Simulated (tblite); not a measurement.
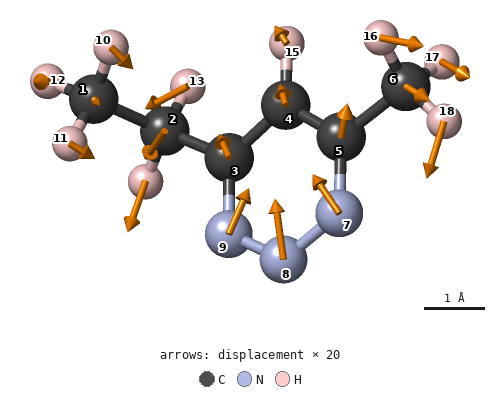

This is a relaxation of C6H9N3. The starting structure is drawn; orange arrows show the displacements, 20 times their true length. The two geometries are superimposed by the best rigid fit.

The picture is a ball-and-stick view, seen at a tilt.

Computed with GFN2-xTB geometry optimisation, gas phase (tblite). 

Question: What happened in the run?

Answer: An N atom moves most after the best rigid fit: 0.052 Å. By element the largest moves are N 0.052 Å, H 0.051 Å, C 0.049 Å. Some distances before and after: C–C 1.371 → 1.392 Å, N–N 1.306 → 1.287 Å, C–H 1.108 → 1.092 Å, C–N 1.349 → 1.334 Å. Among the angles between lasting bonds that change: H–C–H 105.5° → 109.4°, C–C–C 112.6° → 110.0°, C–C–N 122.1° → 119.8°. Over 24 geometry steps the energy falls by 9.78 kJ/mol. Cost: 0.19 s on 1 thread of AMD EPYC 7R43 64-Core Processor, on a shared host.
